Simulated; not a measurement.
## Molecular dynamics of BNH₃Cl₂F (part 1 of 3)

- system: BNH₃Cl₂F
- method: RKS r2SCAN-D4/def2-SVP

It belongs to a series of runs on one base structure; here: dynamics from the highest image of the converged band. Figures and captions count atoms from 1; the log counts them from 0 in places.

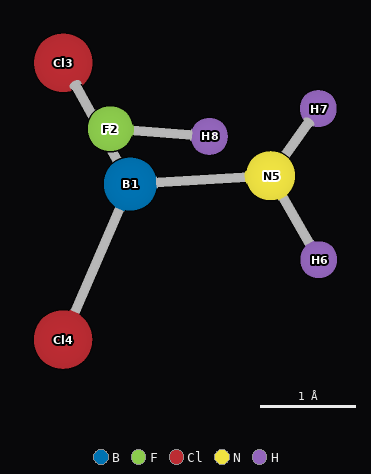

The input geometry (ball-and-stick view, seen at a tilt; atoms are numbered from 1 in the order of the input).

### Input file
```yaml
crystal:
  periodic: [false, false, false]
  atoms:
    - { symbol: B, position_ang: [0.025278, -0.468445, -0.055244] }
    - { symbol: F, position_ang: [-0.224011, 0.289335, 1.560293] }
    - { symbol: Cl, position_ang: [1.549577, 0.225052, -0.668132] }
    - { symbol: Cl, position_ang: [-1.493612, -0.17958, -0.943897] }
    - { symbol: "N", position_ang: [0.12933, -1.771704, 0.686404] }
    - { symbol: H, position_ang: [-0.609333, -2.448552, 0.503949] }
    - { symbol: H, position_ang: [1.044241, -2.218714, 0.667356] }
    - { symbol: H, position_ang: [-0.097871, -0.766894, 1.677271] }
basis:
  gaussian: { orbitals: def2-SVP }
hamiltonian:
  xc: r2scan
  dispersion: d4
md:
  timestep: 0.5
  n_steps: 185
  ensemble: nve
  temperature: 300.0
  initial_velocities: maxwell_boltzmann
  seed: 2521
```

Machine: 2 threads of Arm Neoverse V2, 24 GiB of memory available, shared host.

Launch command:
```bash
dft run input.yaml --threads 2 --pin off --max-ram 3072MiB --backend cpu --events-out ev --progress --plain --runs-dir out
```

### Output
```
Engine: dft, aarch64-unknown-linux-gnu
Functional definition: r2SCAN
  parameter k0 = 0.174
  parameter k1 = 0.065
  parameter a1 = 4.9479
  exchange = r2scan_x(k0 = k0, k1 = k1, a1 = a1)
  correlation = r2scan_c
1038 factors; their error is unknown
mean field evaluation 1: about -29960.1792 eV, gradient 5.2e1 eV
mean field evaluation 2: about -29953.6427 eV, gradient 7.4e1 eV
mean field evaluation 4: about -29965.2252 eV, gradient 3.5e0 eV
mean field evaluation 8: about -29965.2402 eV, gradient 1.0e-1 eV
mean field evaluation 16: about -29965.1845 eV, gradient 6.2e-5 eV
mean field -29965.18450259 eV, -1101.2002193386 hartree, gradient 9.4e-6 eV, S^2 0.000000; 0 other end points of the search recorded, 0 dependent functions left out
the calculation of the forces begins
reference -29965.18450968 eV, -1101.2002195990 hartree; 29, 29 occupied and 64, 64 virtual orbitals, 1038 factors
md step     0: t =     0.00 fs  T =   300.0 K  F+E_penalty+E_count = -29965.22961051 eV  E_kin = 0.232668 eV  conserved = -29964.99694251 eV  (28 SCF iters)
these checks for a lower state are left out or cut short: starts, cluster_reference, orbital_swaps, neighbouring_geometries, increment
1038 factors; their error is unknown
mean field -29965.18288192 eV, -1101.2001597803 hartree, gradient 7.8e-6 eV, S^2 0.000000; 0 other end points of the search recorded, 0 dependent functions left out
the calculation of the forces begins
reference -29965.18288900 eV, -1101.2001600401 hartree; 29, 29 occupied and 64, 64 virtual orbitals, 1038 factors
md step     1: t =     0.50 fs  T =   297.9 K  F+E_penalty+E_count = -29965.22798884 eV  E_kin = 0.231073 eV  conserved = -29964.99691618 eV  (32 SCF iters)
[... from here on the SCF iterations and repeated set-up lines of each step are left out, up to the last step ...]
md step     2: t =     1.00 fs  T =   291.5 K  F+E_penalty+E_count = -29965.22294074 eV  E_kin = 0.226068 eV  conserved = -29964.99687226 eV  (31 SCF iters)
md step     3: t =     1.50 fs  T =   281.5 K  F+E_penalty+E_count = -29965.21512015 eV  E_kin = 0.218294 eV  conserved = -29964.99682603 eV  (31 SCF iters)
md step     4: t =     2.00 fs  T =   268.8 K  F+E_penalty+E_count = -29965.20524330 eV  E_kin = 0.208454 eV  conserved = -29964.99678923 eV  (31 SCF iters)
md step     5: t =     2.50 fs  T =   254.2 K  F+E_penalty+E_count = -29965.19391248 eV  E_kin = 0.197148 eV  conserved = -29964.99676430 eV  (31 SCF iters)
md step     6: t =     3.00 fs  T =   238.3 K  F+E_penalty+E_count = -29965.18156737 eV  E_kin = 0.184821 eV  conserved = -29964.99674625 eV  (32 SCF iters)
md step     7: t =     3.50 fs  T =   221.5 K  F+E_penalty+E_count = -29965.16855154 eV  E_kin = 0.171825 eV  conserved = -29964.99672674 eV  (32 SCF iters)
md step     8: t =     4.00 fs  T =   204.4 K  F+E_penalty+E_count = -29965.15522963 eV  E_kin = 0.158530 eV  conserved = -29964.99669984 eV  (32 SCF iters)
md step     9: t =     4.50 fs  T =   187.5 K  F+E_penalty+E_count = -29965.14207431 eV  E_kin = 0.145410 eV  conserved = -29964.99666470 eV  (32 SCF iters)
md step    10: t =     5.00 fs  T =   171.6 K  F+E_penalty+E_count = -29965.12967547 eV  E_kin = 0.133049 eV  conserved = -29964.99662605 eV  (33 SCF iters)
md step    11: t =     5.50 fs  T =   157.4 K  F+E_penalty+E_count = -29965.11866497 eV  E_kin = 0.122073 eV  conserved = -29964.99659219 eV  (33 SCF iters)
md step    12: t =     6.00 fs  T =   145.7 K  F+E_penalty+E_count = -29965.10958779 eV  E_kin = 0.113016 eV  conserved = -29964.99657161 eV  (32 SCF iters)
md step    13: t =     6.50 fs  T =   136.9 K  F+E_penalty+E_count = -29965.10277093 eV  E_kin = 0.106202 eV  conserved = -29964.99656943 eV  (32 SCF iters)
md step    14: t =     7.00 fs  T =   131.1 K  F+E_penalty+E_count = -29965.09824622 eV  E_kin = 0.101661 eV  conserved = -29964.99658476 eV  (31 SCF iters)
md step    15: t =     7.50 fs  T =   127.9 K  F+E_penalty+E_count = -29965.09576955 eV  E_kin = 0.099160 eV  conserved = -29964.99660978 eV  (31 SCF iters)
md step    16: t =     8.00 fs  T =   126.8 K  F+E_penalty+E_count = -29965.09494726 eV  E_kin = 0.098315 eV  conserved = -29964.99663204 eV  (32 SCF iters)
md step    17: t =     8.50 fs  T =   127.4 K  F+E_penalty+E_count = -29965.09543237 eV  E_kin = 0.098793 eV  conserved = -29964.99663963 eV  (28 SCF iters)
md step    18: t =     9.00 fs  T =   129.6 K  F+E_penalty+E_count = -29965.09711008 eV  E_kin = 0.100484 eV  conserved = -29964.99662642 eV  (32 SCF iters)
md step    19: t =     9.50 fs  T =   133.6 K  F+E_penalty+E_count = -29965.10018248 eV  E_kin = 0.103585 eV  conserved = -29964.99659780 eV  (32 SCF iters)
md step    20: t =    10.00 fs  T =   139.9 K  F+E_penalty+E_count = -29965.10508705 eV  E_kin = 0.108519 eV  conserved = -29964.99656839 eV  (32 SCF iters)
md step    21: t =    10.50 fs  T =   149.2 K  F+E_penalty+E_count = -29965.11226856 eV  E_kin = 0.115712 eV  conserved = -29964.99655673 eV  (32 SCF iters)
md step    22: t =    11.00 fs  T =   161.6 K  F+E_penalty+E_count = -29965.12189537 eV  E_kin = 0.125319 eV  conserved = -29964.99657639 eV  (32 SCF iters)
md step    23: t =    11.50 fs  T =   176.7 K  F+E_penalty+E_count = -29965.13365428 eV  E_kin = 0.137025 eV  conserved = -29964.99662928 eV  (33 SCF iters)
md step    24: t =    12.00 fs  T =   193.4 K  F+E_penalty+E_count = -29965.14672507 eV  E_kin = 0.150020 eV  conserved = -29964.99670497 eV  (31 SCF iters)
md step    25: t =    12.50 fs  T =   210.4 K  F+E_penalty+E_count = -29965.15994933 eV  E_kin = 0.163165 eV  conserved = -29964.99678457 eV  (31 SCF iters)
md step    26: t =    13.00 fs  T =   226.0 K  F+E_penalty+E_count = -29965.17212758 eV  E_kin = 0.175280 eV  conserved = -29964.99684784 eV  (31 SCF iters)
md step    27: t =    13.50 fs  T =   239.1 K  F+E_penalty+E_count = -29965.18233874 eV  E_kin = 0.185460 eV  conserved = -29964.99687831 eV  (30 SCF iters)
md step    28: t =    14.00 fs  T =   249.3 K  F+E_penalty+E_count = -29965.19019310 eV  E_kin = 0.193326 eV  conserved = -29964.99686747 eV  (30 SCF iters)
md step    29: t =    14.50 fs  T =   256.8 K  F+E_penalty+E_count = -29965.19595514 eV  E_kin = 0.199138 eV  conserved = -29964.99681706 eV  (31 SCF iters)
md step    30: t =    15.00 fs  T =   262.7 K  F+E_penalty+E_count = -29965.20049526 eV  E_kin = 0.203754 eV  conserved = -29964.99674159 eV  (30 SCF iters)
md step    31: t =    15.50 fs  T =   268.7 K  F+E_penalty+E_count = -29965.20504139 eV  E_kin = 0.208373 eV  conserved = -29964.99666792 eV  (31 SCF iters)
md step    32: t =    16.00 fs  T =   276.1 K  F+E_penalty+E_count = -29965.21075101 eV  E_kin = 0.214124 eV  conserved = -29964.99662735 eV  (31 SCF iters)
md step    33: t =    16.50 fs  T =   285.7 K  F+E_penalty+E_count = -29965.21822887 eV  E_kin = 0.221587 eV  conserved = -29964.99664168 eV  (29 SCF iters)
md step    34: t =    17.00 fs  T =   297.2 K  F+E_penalty+E_count = -29965.22720986 eV  E_kin = 0.230502 eV  conserved = -29964.99670783 eV  (30 SCF iters)
md step    35: t =    17.50 fs  T =   309.2 K  F+E_penalty+E_count = -29965.23661736 eV  E_kin = 0.239821 eV  conserved = -29964.99679640 eV  (29 SCF iters)
md step    36: t =    18.00 fs  T =   320.0 K  F+E_penalty+E_count = -29965.24502192 eV  E_kin = 0.248157 eV  conserved = -29964.99686542 eV  (29 SCF iters)
md step    37: t =    18.50 fs  T =   328.0 K  F+E_penalty+E_count = -29965.25128959 eV  E_kin = 0.254407 eV  conserved = -29964.99688254 eV  (30 SCF iters)
md step    38: t =    19.00 fs  T =   333.0 K  F+E_penalty+E_count = -29965.25508614 eV  E_kin = 0.258245 eV  conserved = -29964.99684087 eV  (29 SCF iters)
md step    39: t =    19.50 fs  T =   335.5 K  F+E_penalty+E_count = -29965.25699348 eV  E_kin = 0.260233 eV  conserved = -29964.99676002 eV  (30 SCF iters)
md step    40: t =    20.00 fs  T =   337.2 K  F+E_penalty+E_count = -29965.25821939 eV  E_kin = 0.261546 eV  conserved = -29964.99667366 eV  (30 SCF iters)
md step    41: t =    20.50 fs  T =   339.7 K  F+E_penalty+E_count = -29965.26008519 eV  E_kin = 0.263473 eV  conserved = -29964.99661264 eV  (30 SCF iters)
md step    42: t =    21.00 fs  T =   344.2 K  F+E_penalty+E_count = -29965.26354501 eV  E_kin = 0.266951 eV  conserved = -29964.99659360 eV  (30 SCF iters)
md step    43: t =    21.50 fs  T =   351.1 K  F+E_penalty+E_count = -29965.26891623 eV  E_kin = 0.272300 eV  conserved = -29964.99661656 eV  (29 SCF iters)
md step    44: t =    22.00 fs  T =   360.0 K  F+E_penalty+E_count = -29965.27586396 eV  E_kin = 0.279194 eV  conserved = -29964.99667009 eV  (29 SCF iters)
md step    45: t =    22.50 fs  T =   369.8 K  F+E_penalty+E_count = -29965.28357452 eV  E_kin = 0.286838 eV  conserved = -29964.99673698 eV  (29 SCF iters)
md step    46: t =    23.00 fs  T =   379.4 K  F+E_penalty+E_count = -29965.29102987 eV  E_kin = 0.294232 eV  conserved = -29964.99679765 eV  (29 SCF iters)
md step    47: t =    23.50 fs  T =   387.5 K  F+E_penalty+E_count = -29965.29732419 eV  E_kin = 0.300492 eV  conserved = -29964.99683174 eV  (30 SCF iters)
md step    48: t =    24.00 fs  T =   393.5 K  F+E_penalty+E_count = -29965.30198442 eV  E_kin = 0.305162 eV  conserved = -29964.99682230 eV  (30 SCF iters)
md step    49: t =    24.50 fs  T =   397.7 K  F+E_penalty+E_count = -29965.30521946 eV  E_kin = 0.308454 eV  conserved = -29964.99676569 eV  (30 SCF iters)
md step    50: t =    25.00 fs  T =   401.3 K  F+E_penalty+E_count = -29965.30795152 eV  E_kin = 0.311270 eV  conserved = -29964.99668167 eV  (29 SCF iters)
md step    51: t =    25.50 fs  T =   406.0 K  F+E_penalty+E_count = -29965.31148843 eV  E_kin = 0.314876 eV  conserved = -29964.99661278 eV  (30 SCF iters)
md step    52: t =    26.00 fs  T =   412.9 K  F+E_penalty+E_count = -29965.31687005 eV  E_kin = 0.320267 eV  conserved = -29964.99660278 eV  (31 SCF iters)
md step    53: t =    26.50 fs  T =   422.3 K  F+E_penalty+E_count = -29965.32421782 eV  E_kin = 0.327552 eV  conserved = -29964.99666537 eV  (30 SCF iters)
md step    54: t =    27.00 fs  T =   433.0 K  F+E_penalty+E_count = -29965.33254984 eV  E_kin = 0.335781 eV  conserved = -29964.99676839 eV  (30 SCF iters)
md step    55: t =    27.50 fs  T =   442.8 K  F+E_penalty+E_count = -29965.34027237 eV  E_kin = 0.343419 eV  conserved = -29964.99685384 eV  (31 SCF iters)
md step    56: t =    28.00 fs  T =   450.2 K  F+E_penalty+E_count = -29965.34605510 eV  E_kin = 0.349178 eV  conserved = -29964.99687679 eV  (29 SCF iters)
md step    57: t =    28.50 fs  T =   454.8 K  F+E_penalty+E_count = -29965.34951774 eV  E_kin = 0.352686 eV  conserved = -29964.99683130 eV  (31 SCF iters)
md step    58: t =    29.00 fs  T =   457.2 K  F+E_penalty+E_count = -29965.35133777 eV  E_kin = 0.354591 eV  conserved = -29964.99674650 eV  (32 SCF iters)
md step    59: t =    29.50 fs  T =   459.2 K  F+E_penalty+E_count = -29965.35282203 eV  E_kin = 0.356159 eV  conserved = -29964.99666315 eV  (30 SCF iters)
md step    60: t =    30.00 fs  T =   462.5 K  F+E_penalty+E_count = -29965.35528134 eV  E_kin = 0.358670 eV  conserved = -29964.99661179 eV  (31 SCF iters)
md step    61: t =    30.50 fs  T =   468.0 K  F+E_penalty+E_count = -29965.35954406 eV  E_kin = 0.362940 eV  conserved = -29964.99660422 eV  (30 SCF iters)
md step    62: t =    31.00 fs  T =   475.9 K  F+E_penalty+E_count = -29965.36575373 eV  E_kin = 0.369117 eV  conserved = -29964.99663639 eV  (31 SCF iters)
md step    63: t =    31.50 fs  T =   485.7 K  F+E_penalty+E_count = -29965.37341821 eV  E_kin = 0.376723 eV  conserved = -29964.99669550 eV  (30 SCF iters)
md step    64: t =    32.00 fs  T =   496.2 K  F+E_penalty+E_count = -29965.38161379 eV  E_kin = 0.384851 eV  conserved = -29964.99676299 eV  (30 SCF iters)
md step    65: t =    32.50 fs  T =   506.1 K  F+E_penalty+E_count = -29965.38928845 eV  E_kin = 0.392473 eV  conserved = -29964.99681577 eV  (31 SCF iters)
md step    66: t =    33.00 fs  T =   514.2 K  F+E_penalty+E_count = -29965.39564003 eV  E_kin = 0.398812 eV  conserved = -29964.99682840 eV  (30 SCF iters)
md step    67: t =    33.50 fs  T =   520.6 K  F+E_penalty+E_count = -29965.40050863 eV  E_kin = 0.403724 eV  conserved = -29964.99678468 eV  (31 SCF iters)
md step    68: t =    34.00 fs  T =   526.0 K  F+E_penalty+E_count = -29965.40460251 eV  E_kin = 0.407908 eV  conserved = -29964.99669475 eV  (31 SCF iters)
md step    69: t =    34.50 fs  T =   532.1 K  F+E_penalty+E_count = -29965.40931315 eV  E_kin = 0.412710 eV  conserved = -29964.99660267 eV  (30 SCF iters)
md step    70: t =    35.00 fs  T =   540.9 K  F+E_penalty+E_count = -29965.41603243 eV  E_kin = 0.419466 eV  conserved = -29964.99656672 eV  (30 SCF iters)
md step    71: t =    35.50 fs  T =   552.7 K  F+E_penalty+E_count = -29965.42528092 eV  E_kin = 0.428663 eV  conserved = -29964.99661836 eV  (30 SCF iters)
md step    72: t =    36.00 fs  T =   566.7 K  F+E_penalty+E_count = -29965.43625701 eV  E_kin = 0.439525 eV  conserved = -29964.99673190 eV  (30 SCF iters)
md step    73: t =    36.50 fs  T =   580.7 K  F+E_penalty+E_count = -29965.44722534 eV  E_kin = 0.450385 eV  conserved = -29964.99684071 eV  (31 SCF iters)
md step    74: t =    37.00 fs  T =   592.6 K  F+E_penalty+E_count = -29965.45651536 eV  E_kin = 0.459630 eV  conserved = -29964.99688526 eV  (31 SCF iters)
md step    75: t =    37.50 fs  T =   601.6 K  F+E_penalty+E_count = -29965.46342750 eV  E_kin = 0.466577 eV  conserved = -29964.99685014 eV  (28 SCF iters)
md step    76: t =    38.00 fs  T =   608.2 K  F+E_penalty+E_count = -29965.46848272 eV  E_kin = 0.471717 eV  conserved = -29964.99676547 eV  (31 SCF iters)
md step    77: t =    38.50 fs  T =   614.1 K  F+E_penalty+E_count = -29965.47298413 eV  E_kin = 0.476305 eV  conserved = -29964.99667945 eV  (31 SCF iters)
md step    78: t =    39.00 fs  T =   621.0 K  F+E_penalty+E_count = -29965.47828067 eV  E_kin = 0.481650 eV  conserved = -29964.99663049 eV  (31 SCF iters)
md step    79: t =    39.50 fs  T =   629.9 K  F+E_penalty+E_count = -29965.48515812 eV  E_kin = 0.488523 eV  conserved = -29964.99663466 eV  (32 SCF iters)
md step    80: t =    40.00 fs  T =   640.7 K  F+E_penalty+E_count = -29965.49356777 eV  E_kin = 0.496880 eV  conserved = -29964.99668760 eV  (31 SCF iters)
md step    81: t =    40.50 fs  T =   652.3 K  F+E_penalty+E_count = -29965.50268151 eV  E_kin = 0.505910 eV  conserved = -29964.99677189 eV  (32 SCF iters)
md step    82: t =    41.00 fs  T =   663.1 K  F+E_penalty+E_count = -29965.51117129 eV  E_kin = 0.514310 eV  conserved = -29964.99686155 eV  (31 SCF iters)
md step    83: t =    41.50 fs  T =   671.4 K  F+E_penalty+E_count = -29965.51763430 eV  E_kin = 0.520709 eV  conserved = -29964.99692485 eV  (31 SCF iters)
md step    84: t =    42.00 fs  T =   675.9 K  F+E_penalty+E_count = -29965.52110459 eV  E_kin = 0.524174 eV  conserved = -29964.99693086 eV  (32 SCF iters)
md step    85: t =    42.50 fs  T =   676.5 K  F+E_penalty+E_count = -29965.52152779 eV  E_kin = 0.524662 eV  conserved = -29964.99686590 eV  (32 SCF iters)
md step    86: t =    43.00 fs  T =   674.6 K  F+E_penalty+E_count = -29965.51994358 eV  E_kin = 0.523191 eV  conserved = -29964.99675307 eV  (31 SCF iters)
md step    87: t =    43.50 fs  T =   672.3 K  F+E_penalty+E_count = -29965.51809979 eV  E_kin = 0.521446 eV  conserved = -29964.99665370 eV  (32 SCF iters)
md step    88: t =    44.00 fs  T =   671.6 K  F+E_penalty+E_count = -29965.51750620 eV  E_kin = 0.520871 eV  conserved = -29964.99663486 eV  (32 SCF iters)
md step    89: t =    44.50 fs  T =   672.7 K  F+E_penalty+E_count = -29965.51843980 eV  E_kin = 0.521723 eV  conserved = -29964.99671669 eV  (32 SCF iters)
md step    90: t =    45.00 fs  T =   674.1 K  F+E_penalty+E_count = -29965.51965922 eV  E_kin = 0.522809 eV  conserved = -29964.99685024 eV  (31 SCF iters)
md step    91: t =    45.50 fs  T =   673.3 K  F+E_penalty+E_count = -29965.51914163 eV  E_kin = 0.522191 eV  conserved = -29964.99695108 eV  (32 SCF iters)
md step    92: t =    46.00 fs  T =   668.4 K  F+E_penalty+E_count = -29965.51534765 eV  E_kin = 0.518388 eV  conserved = -29964.99695984 eV  (32 SCF iters)
md step    93: t =    46.50 fs  T =   659.2 K  F+E_penalty+E_count = -29965.50813108 eV  E_kin = 0.511255 eV  conserved = -29964.99687600 eV  (29 SCF iters)
md step    94: t =    47.00 fs  T =   647.3 K  F+E_penalty+E_count = -29965.49877051 eV  E_kin = 0.502023 eV  conserved = -29964.99674711 eV  (31 SCF iters)
md step    95: t =    47.50 fs  T =   635.2 K  F+E_penalty+E_count = -29965.48925652 eV  E_kin = 0.492622 eV  conserved = -29964.99663461 eV  (31 SCF iters)
md step    96: t =    48.00 fs  T =   625.1 K  F+E_penalty+E_count = -29965.48134953 eV  E_kin = 0.484768 eV  conserved = -29964.99658136 eV  (31 SCF iters)
md step    97: t =    48.50 fs  T =   618.0 K  F+E_penalty+E_count = -29965.47589237 eV  E_kin = 0.479291 eV  conserved = -29964.99660091 eV  (31 SCF iters)
md step    98: t =    49.00 fs  T =   613.6 K  F+E_penalty+E_count = -29965.47258372 eV  E_kin = 0.475905 eV  conserved = -29964.99667919 eV  (32 SCF iters)
md step    99: t =    49.50 fs  T =   610.4 K  F+E_penalty+E_count = -29965.47019066 eV  E_kin = 0.473407 eV  conserved = -29964.99678410 eV  (31 SCF iters)
md step   100: t =    50.00 fs  T =   606.3 K  F+E_penalty+E_count = -29965.46706815 eV  E_kin = 0.470196 eV  conserved = -29964.99687257 eV  (30 SCF iters)
md step   101: t =    50.50 fs  T =   599.5 K  F+E_penalty+E_count = -29965.46185331 eV  E_kin = 0.464953 eV  conserved = -29964.99690056 eV  (31 SCF iters)
md step   102: t =    51.00 fs  T =   589.7 K  F+E_penalty+E_count = -29965.45416001 eV  E_kin = 0.457320 eV  conserved = -29964.99684003 eV  (31 SCF iters)
```
